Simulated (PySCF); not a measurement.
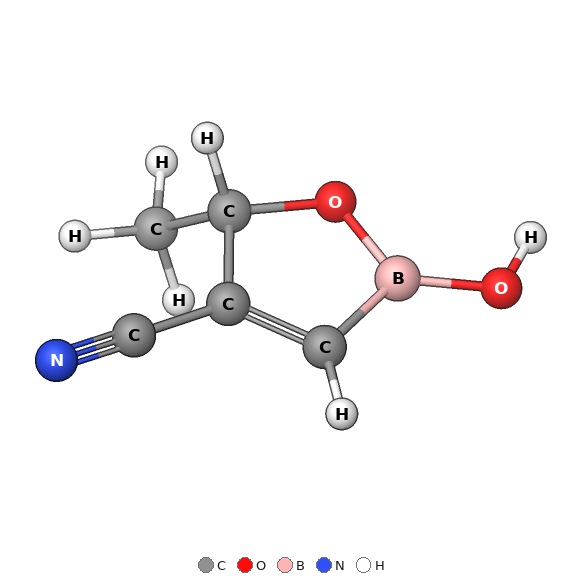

The geometry was computed by an optimisation with GFN2-xTB. No frequency run is at hand to confirm it as a minimum. Properties computed with B3LYP/pcJ-1, gas phase (PySCF 2.14.0).

Predict the main results.

The species is C₅H₆BNO₂ (`C[C@@H]1OB(O)C=C1C#N`).
- dipole moment: 3.54 D
- HOMO energy (Kohn–Sham orbital): −8.08 eV
- LUMO energy (Kohn–Sham orbital): −2.18 eV
- HOMO–LUMO gap: 5.90 eV

The geometry is semi-empirical. Around B such bond lengths and angles can be off by a tenth of an ångström or more and by several degrees, and values that hang on the shape move with them.

The B3LYP/pcJ-1 indirect spin-spin coupling run behind this (15 atoms in its input) took 1.8 min of wall time on one thread (processor not recorded).
